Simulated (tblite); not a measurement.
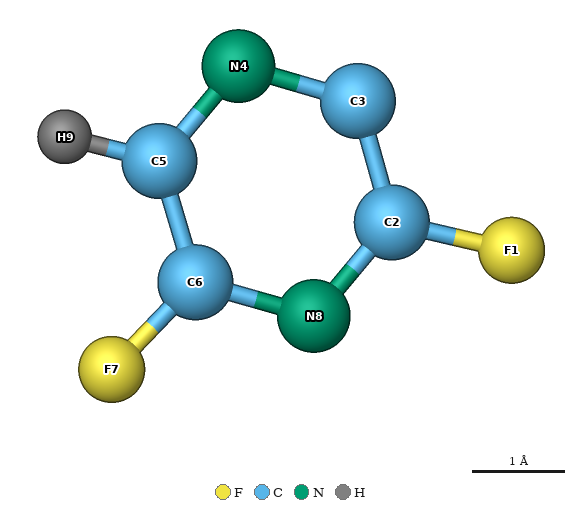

This is the input geometry for a relaxation of C4HF2N2 (multiplicity 2). The picture is a ball-and-stick view, seen at a tilt.

Theory: tblite 0.8.0, GFN2-xTB geometry optimisation, gas phase.

```xyz
9

F     2.6644   -0.8739    0.1249
C     1.4133   -0.3564    0.0414
C     1.2719    1.0047   -0.1446
N     0.0381    1.5965   -0.2414
C    -1.0058    0.7294   -0.1010
C    -0.8420   -0.6341    0.0874
F    -1.9188   -1.4116    0.1995
N     0.3832   -1.2109    0.1794
H    -1.9907    1.1622   -0.1708
```

Predict the outcome.

The largest move after the best rigid fit is that of N4, 0.11 Å. By element the largest moves are N 0.11 Å, F 0.08 Å, H 0.05 Å, C 0.04 Å. Among the contacts that change: C3–N4 1.372 → 1.278 Å, C6–N8 1.357 → 1.316 Å, F1–C2 1.356 → 1.317 Å, C2–N8 1.345 → 1.314 Å. Among the angles between lasting bonds that change: C3–N4–C5 114.0° → 123.2°, N4–C5–C6 123.3° → 115.7°, C3–C2–N8 124.1° → 119.1°. After 16 geometry steps the energy has fallen by 44.8 kJ/mol.

Final geometry:

```xyz
9

F     2.6198   -0.9129    0.1298
C     1.4315   -0.3516    0.0481
C     1.2382    1.0114   -0.1506
N     0.0560    1.4923   -0.2198
C    -1.0340    0.7520   -0.1116
C    -0.8217   -0.6109    0.0862
F    -1.8488   -1.4436    0.2068
N     0.3834   -1.1353    0.1621
H    -2.0107    1.2045   -0.1763
```

The end point in the same view:

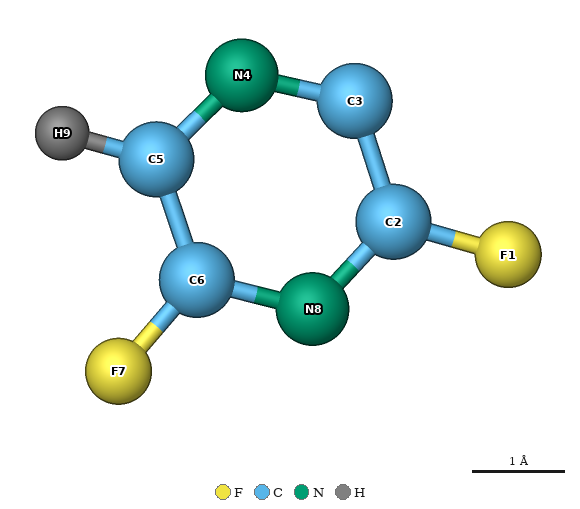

The GFN2-xTB geometry optimisation behind this (9 atoms in its input) took 0.07 s on one thread of Arm Neoverse V2, with a peak memory of 0.18 GiB. The host was shared with other jobs, which can slow a run.
